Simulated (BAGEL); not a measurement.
# CH4FGa (SMILES [CH3][GaH][F]): PBE0/cc-pVDZ (density fitting with qzvpp-jkfit)

Aim: the energy change on altering one bond length of CH4FGa at PBE0/cc-pVDZ (density fitting with qzvpp-jkfit), from 2 runs. 

Program for the calculation: BAGEL 1.2.2.

2 further runs of the same task are left out: 1 that didn't finish, 1 set aside as unsound or not needed.

## Step 1: The system as given

CH4FGa has 7 atoms, charge 0, and is taken as a singlet. SMILES: `[CH3][GaH][F]`. The coordinates come from a PBE0-D4/def2-TZVP relaxation.

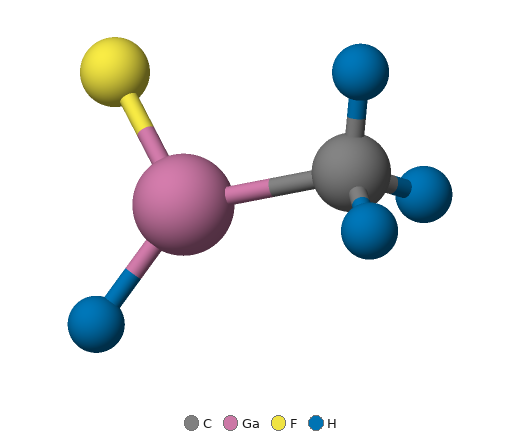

Viewed from a chosen angle; carbon grey, gallium pink, fluorine yellow, hydrogen blue.

## Step 2: A single-point energy at PBE0/cc-pVDZ (density fitting with qzvpp-jkfit)

The input, calc.json:

```json
{ "bagel": [

{
  "title": "molecule",
  "basis": "cc-pvdz.json",
  "df_basis": "qzvpp-jkfit",
  "angstrom": true,
  "geometry": [
    { "atom": "C", "xyz": [      -0.636400,       0.652900,      -0.190800 ] },
    { "atom": "Ga", "xyz": [       0.635100,      -0.796500,       0.098700 ] },
    { "atom": "F", "xyz": [       1.908900,      -0.415700,       1.262200 ] },
    { "atom": "H", "xyz": [      -1.465200,       0.555000,       0.515700 ] },
    { "atom": "H", "xyz": [      -0.154100,       1.614900,      -0.013500 ] },
    { "atom": "H", "xyz": [      -1.050800,       0.631100,      -1.199700 ] },
    { "atom": "H", "xyz": [       0.762400,      -2.241700,      -0.472600 ] }
  ]
},

{ "title": "ks", "xc_func": "pbe0" },

{ "title": "print", "file": "orbitals.molden", "orbitals": true }

]}
```

The basis set cc-pVDZ is read from a file made from the Basis Set Exchange's data (not shown).

Run with:

```console
$ BAGEL_NUM_THREADS=1 BAGEL calc.json > calc.out
```

Output:

```text
* using 1 threads per process

  ===============================================================
  ===============================================================

  *** Geometry ***

  { "atom" : "C", "xyz" : [     -1.202622,      1.233802,     -0.360560 ] },
  { "atom" : "Ga", "xyz" : [      1.200165,     -1.505167,      0.186516 ] },
  { "atom" : "F", "xyz" : [      3.607298,     -0.785559,      2.385212 ] },
  { "atom" : "H", "xyz" : [     -2.768827,      1.048798,      0.974532 ] },
  { "atom" : "H", "xyz" : [     -0.291207,      3.051719,     -0.025511 ] },
  { "atom" : "H", "xyz" : [     -1.985724,      1.192606,     -2.267104 ] },
  { "atom" : "H", "xyz" : [      1.440727,     -4.236199,     -0.893085 ] },

  Number of auxiliary basis functions:      490

  Since a DF basis is specified, we compute 2- and 3-index integrals:
    o Being stored without compression. Storage requirement is 0.022 GB

  Number of basis functions:       75
  Number of electrons      :       50

    * METHOD: MOLECULE                             0.24

  *** Kohn-Sham DFT ***

    * Removing 11237 points whose weight is below 1.00e-10
    * Grid points: 93105

  === Nuclear Repulsion ===
   189.8512506167

       - DIIS with orbital gradients will be used.

  === KS iteration (pbe0 / cc-pvdz.json) ===
      0      -2044.23408679          0.09270924           0.28
      1      -1920.83626736          0.25872457           0.26
      2      -2034.64954633          0.12646942           0.26
      3      -2031.28921432          0.11617645           0.27
      4      -2054.54513702          0.10201906           0.27
      5      -2064.17021481          0.02629952           0.26
      6      -2064.36226198          0.02880622           0.26
      7      -2064.79538208          0.00514575           0.26
      8      -2064.80988424          0.00305942           0.26
      9      -2064.81576368          0.00062582           0.26
     10      -2064.81595773          0.00013048           0.28
     11      -2064.81596625          0.00003195           0.29
     12      -2064.81596668          0.00000363           0.29
     13      -2064.81596669          0.00000099           0.29
     14      -2064.81596669          0.00000034           0.29
     15      -2064.81596669          0.00000021           0.29
     16      -2064.81596669          0.00000004           0.27
     17      -2064.81596669          0.00000001           0.26
    * SCF iteration converged.

    * Permanent dipole moment:
           (    0.836576,    -0.057618,     0.606304) a.u.

    * METHOD: KS                                   5.37

    * METHOD: PRINT                                0.02

  ===============================================================
```

It took 6 s on 1 thread of Arm Neoverse V1, shared host; peak memory 0.36 GiB.

## Step 3: The distorted shape

The input, dft.json:

```json
{ "bagel" : [

{
  "title" : "molecule",
  "basis" : "cc-pvdz.json",
  "df_basis" : "qzvpp-jkfit",
  "angstrom" : "true",
  "geometry" : [
    { "atom" : "C", "xyz" : [   -0.387750,    0.682271,   -0.402758 ] },
    { "atom" : "Ga", "xyz" : [    0.883750,   -0.767129,   -0.113258 ] },
    { "atom" : "F", "xyz" : [    2.157550,   -0.386329,    1.050242 ] },
    { "atom" : "H", "xyz" : [   -1.465200,    0.555000,    0.515700 ] },
    { "atom" : "H", "xyz" : [    0.094550,    1.644271,   -0.225458 ] },
    { "atom" : "H", "xyz" : [   -0.802150,    0.660471,   -1.411658 ] },
    { "atom" : "H", "xyz" : [    1.011050,   -2.212329,   -0.684558 ] }
  ]
},
{ "title" : "ks", "xc_func" : "pbe0" },
{ "title" : "print", "file" : "orbitals.molden", "orbitals" : "true" }

]}
```

The basis set cc-pVDZ is read from a file made from the Basis Set Exchange's data (not shown).

Run with:

```console
$ BAGEL_NUM_THREADS=1 BAGEL dft.json > dft.out
```

Output:

```text
* using 1 threads per process

  ===============================================================
  ===============================================================

  *** Geometry ***

  { "atom" : "C", "xyz" : [     -0.732741,      1.289305,     -0.761102 ] },
  { "atom" : "Ga", "xyz" : [      1.670045,     -1.449664,     -0.214027 ] },
  { "atom" : "F", "xyz" : [      4.077179,     -0.730056,      1.984670 ] },
  { "atom" : "H", "xyz" : [     -2.768827,      1.048798,      0.974532 ] },
  { "atom" : "H", "xyz" : [      0.178674,      3.107222,     -0.426054 ] },
  { "atom" : "H", "xyz" : [     -1.515844,      1.248109,     -2.667647 ] },
  { "atom" : "H", "xyz" : [      1.910608,     -4.180696,     -1.293627 ] },

  Number of auxiliary basis functions:      490

  Since a DF basis is specified, we compute 2- and 3-index integrals:
    o Being stored without compression. Storage requirement is 0.022 GB

  Number of basis functions:       75
  Number of electrons      :       50

    * METHOD: MOLECULE                             0.24

  *** Kohn-Sham DFT ***

    * Removing 10841 points whose weight is below 1.00e-10
    * Grid points: 93501

  === Nuclear Repulsion ===
   188.4744639627

       - DIIS with orbital gradients will be used.

  === KS iteration (pbe0 / cc-pvdz.json) ===
      0      -2044.51651191          0.09149145           0.29
      1      -1923.49150610          0.27223046           0.26
      2      -2035.23844551          0.12513349           0.26
      3      -2029.29223922          0.12744857           0.27
      4      -2059.18068292          0.09917874           0.27
      5      -2064.46737605          0.01901355           0.27
      6      -2063.95303464          0.04150664           0.27
      7      -2064.76089357          0.00524806           0.27
      8      -2064.77896806          0.00145651           0.26
      9      -2064.78011840          0.00016738           0.27
     10      -2064.78013175          0.00006179           0.27
     11      -2064.78013339          0.00001713           0.27
     12      -2064.78013354          0.00000242           0.27
     13      -2064.78013354          0.00000193           0.27
     14      -2064.78013354          0.00000034           0.27
     15      -2064.78013354          0.00000004           0.27
     16      -2064.78013354          0.00000001           0.27
     17      -2064.78013354          0.00000001           0.27
     18      -2064.78013354          0.00000000           0.27
    * SCF iteration converged.

    * Permanent dipole moment:
           (    0.780689,    -0.057098,     0.651344) a.u.

    * METHOD: KS                                   5.59

    * METHOD: PRINT                                0.02

  ===============================================================
```

Wall time 6 s (1 thread of Arm Neoverse V1, shared host); peak memory 0.37 GiB.

## Step 4: What came out

Level: PBE0/cc-pVDZ (density fitting with qzvpp-jkfit).

```
                                                         quantity           value
                                        first shape: total energy  -2064.81597 Eh
                                       first shape: dipole moment          2.63 D
                                         first shape: HOMO energy        -8.31 eV
                                         first shape: LUMO energy        -1.00 eV
                                       first shape: HOMO–LUMO gap         7.31 eV
                                    distorted shape: total energy  -2064.78013 Eh
                                   distorted shape: dipole moment          2.59 D
                                     distorted shape: HOMO energy        -8.34 eV
                                     distorted shape: LUMO energy        -1.11 eV
                                   distorted shape: HOMO–LUMO gap         7.23 eV
energy change with the C1–H4 bond stretched from 1.093 to 1.421 Å        0.975 eV
```

**Reading.** With the C1–H4 bond stretched from 1.093 to 1.421 Å the energy rises by 0.98 eV (94.1 kJ/mol). The first shape isn't relaxed at this level, so the change isn't measured from a minimum.
